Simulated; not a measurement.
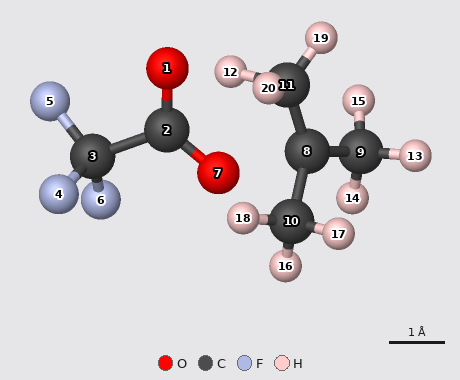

This is the input geometry for a saddle-point search of C₆H₉F₃O₂. A ball-and-stick model, seen at a tilt.

The reaction that was planned forms O1–H12 and breaks O7–C8, C11–H12 (atoms numbered from 1 in input order).

Level of theory: RKS PBE0-D4/def2-TZVP.

Input
```yaml
crystal:
  periodic: [false, false, false]
  atoms:
    - {symbol: O, position_ang: [1.386865, -0.548712, 1.479054]}
    - {symbol: C, position_ang: [1.114920, 0.621066, 1.121478]}
    - {symbol: C, position_ang: [1.488248, 1.742814, 2.117481]}
    - {symbol: F, position_ang: [0.443341, 1.985466, 2.917871]}
    - {symbol: F, position_ang: [2.519433, 1.402049, 2.879234]}
    - {symbol: F, position_ang: [1.788242, 2.870966, 1.482736]}
    - {symbol: O, position_ang: [0.530093, 0.972217, 0.084315]}
    - {symbol: C, position_ang: [-0.648487, -0.654059, -0.856961]}
    - {symbol: C, position_ang: [0.021889, -0.387846, -2.155322]}
    - {symbol: C, position_ang: [-1.899711, 0.090906, -0.558406]}
    - {symbol: C, position_ang: [-0.308371, -1.802941, -0.108475]}
    - {symbol: H, position_ang: [0.542260, -1.298624, 0.661498]}
    - {symbol: H, position_ang: [-0.563423, -0.904369, -2.937987]}
    - {symbol: H, position_ang: [0.046029, 0.683939, -2.386273]}
    - {symbol: H, position_ang: [1.040940, -0.795423, -2.174355]}
    - {symbol: H, position_ang: [-1.820913, 1.148757, -0.836550]}
    - {symbol: H, position_ang: [-2.703587, -0.371704, -1.160056]}
    - {symbol: H, position_ang: [-2.183217, 0.004037, 0.498760]}
    - {symbol: H, position_ang: [0.284909, -2.562518, -0.632040]}
    - {symbol: H, position_ang: [-1.079558, -2.196021, 0.564100]}
basis:
  gaussian: {orbitals: def2-TZVP}
hamiltonian: {xc: pbe0, dispersion: d4}
saddle:
  f_tol: 0.01
  max_steps: 150
  mode_guess:
    - [-0.3263, -0.1917, -0.2187]
    - [-0.0457, 0.0843, -0.0708]
    - [0.0314, -0.0537, 0.0462]
    - [0.0180, -0.0376, 0.0178]
    - [0.0316, -0.0451, 0.0424]
    - [0.0165, -0.0605, 0.0322]
    - [0.1771, 0.2819, 0.0434]
    - [-0.1780, -0.2917, -0.1249]
    - [-0.0210, -0.0434, -0.0084]
    - [-0.0165, -0.0395, -0.0123]
    - [-0.1712, -0.0565, -0.1727]
    - [0.3446, 0.4799, 0.2597]
    - [0.0226, 0.0130, -0.0683]
    - [-0.0107, -0.0239, 0.0515]
    - [-0.0078, -0.0158, 0.0007]
    - [0.0451, -0.0334, 0.0036]
    - [-0.0627, 0.0369, 0.0029]
    - [-0.0038, -0.0142, -0.0055]
    - [0.1097, 0.0022, 0.0821]
    - [0.0470, 0.0089, 0.0991]
```

**Predict the outcome.**

The largest move after the best rigid fit is that of F4, 0.11 Å. By element the largest moves are F 0.11 Å, O 0.09 Å, H 0.08 Å, C 0.05 Å. Near-neighbour distances that change, for instance: O1–H12 1.394 → 1.427 Å, C11–H12 1.253 → 1.234 Å, C10–H16 1.097 → 1.088 Å, C10–H17 1.106 → 1.099 Å. The search converged after 20 steps with a largest force component of 0.0015 eV/Å and a curvature of −6.70 eV/Å² along the mode that it followed.

Final geometry:

```xyz
20

O     1.4608   -0.5417    1.4332
C     1.1618    0.6252    1.0932
C     1.4521    1.7347    2.1380
F     0.3671    1.9041    2.9112
F     2.4720    1.4229    2.9307
F     1.7205    2.9008    1.5558
O     0.6060    0.9838    0.0453
C    -0.6508   -0.6596   -0.8664
C    -0.0006   -0.4204   -2.1725
C    -1.8686    0.1175   -0.5456
C    -0.3066   -1.7908   -0.1032
H     0.5620   -1.2959    0.6211
H    -0.6052   -0.9357   -2.9313
H     0.0306    0.6390   -2.4190
H     1.0034   -0.8415   -2.2032
H    -1.7779    1.1586   -0.8483
H    -2.6926   -0.3370   -1.1126
H    -2.1217    0.0555    0.5122
H     0.2505   -2.5654   -0.6273
H    -1.0629   -2.1541    0.5888
```

The end point in the same view:

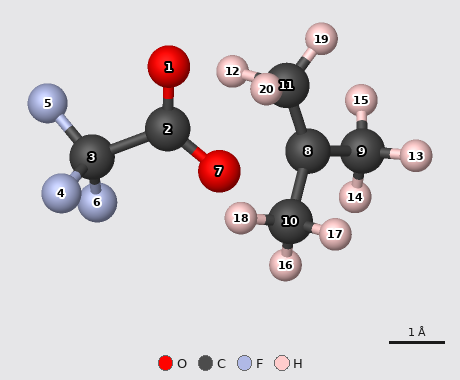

Timing: the run behind this (20 atoms in its input) needed 6.1 min of wall time on one NVIDIA H100 GPU, with 4 threads (processor not recorded). The GPU was shared with other jobs. The program was a development build.
